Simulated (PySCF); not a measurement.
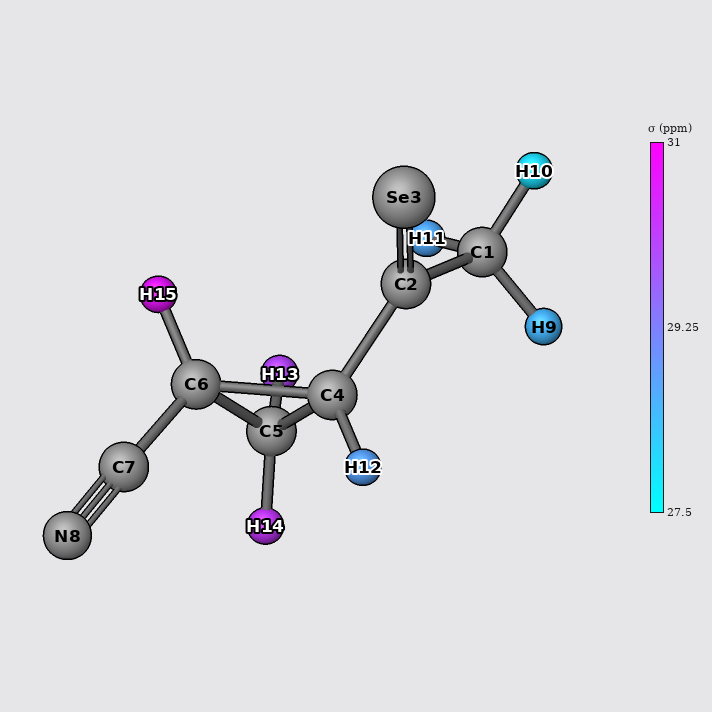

Atoms are coloured by their isotropic NMR shieldings (H only, the others grey). Geometry: an image of a reaction path computed with GFN2-xTB, not a minimum. Properties computed with GIAO PBE0/pcSseg-1 NMR shielding, non-relativistic, gas phase (PySCF 2.14.0).

List the isotropic NMR shieldings of the H atoms.

```json
{"atom": "H9", "σ (ppm)": "28.48"}
{"atom": "H10", "σ (ppm)": "27.91"}
{"atom": "H11", "σ (ppm)": "28.64"}
{"atom": "H12", "σ (ppm)": "28.74"}
{"atom": "H13", "σ (ppm)": "30.04"}
{"atom": "H14", "σ (ppm)": "30.23"}
{"atom": "H15", "σ (ppm)": "30.69"}
```

The PBE0/pcSseg-1 NMR shielding run behind this (15 atoms in its input) needed 72 s (wall time) on one thread (processor not recorded).
